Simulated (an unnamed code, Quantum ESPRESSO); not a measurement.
# 1T-BiTeBr, 1 layer: the energy at a withheld member of a series

Method. Quantum ESPRESSO 7.5, PBE, GBRV ultrasoft. Cell and atoms are first relaxed; each strained cell is then held and the atoms relax in it. A periodic run with 15 Å of vacuum in the starting cell and a dipole correction gives the vacuum levels, and bands follow along a path. The series steps biaxial strain. Energies count from the lowest.

```
biaxial strain  energy (eV)
          -4 %       0.0623
          -3 %       0.0344
          -2 %       0.0150
          -1 %       0.0037
           0 %       0.0000
           1 %       0.0036
           2 %       0.0140
           3 %       0.0309
```

To predict: What is the energy at 4 %?

By hand: The rows at 2 % and 3 % give a slope of (0.0309 − (0.0140))/(3 − (2)) = 0.0169, so a straight line gives 0.0478 eV. A parabola through these and the row at 1 % gives 0.0543 eV.

What the calculation gave: 0.0539 eV. The line misses by −0.0061 and the parabola by +0.0004 eV. The parabola does better.

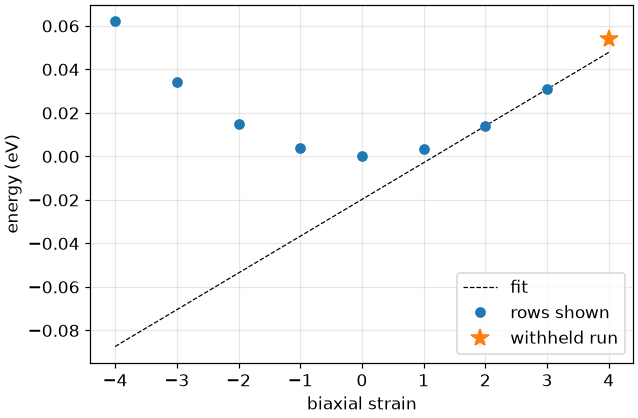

The rows shown, the fit and the withheld run.

**Limits.** Semilocal gaps are too small; the 1×1 cell can't ripple over many cells under compression as a free sheet would. No spin-orbit coupling.

Measured cost of this study's runs, whether or not they are used above (PBE, BiTeBr, 3 atoms), all on 4 MPI ranks of Arm Neoverse V1, shared host:

| program | run | k-mesh | cutoff | runs | wall time |
| --- | --- | --- | --- | --- | --- |
| Quantum ESPRESSO's pw.x | relaxation of atoms | 12×12×1 | 50 Ry | 9 | 43 s to 4.7 min each |
| Quantum ESPRESSO's pw.x | SCF | 12×12×1 | 40 Ry | 9 | 59 to 90 s each |
| Quantum ESPRESSO's pp.x | post-processing | – | – | 9 | 1.2 to 1.3 s each |
| Quantum ESPRESSO's pw.x | bands at fixed density | – | 40 Ry | 9 | 21 to 29 s each |

Each time is that of one step. Some steps read the files of earlier runs, which need not all be listed here.

[Logs are printed without paths, hosts, clocks, repeated set-up lines and the standing remarks that a program may print on its own settings, such as how far it seeks lower states.]
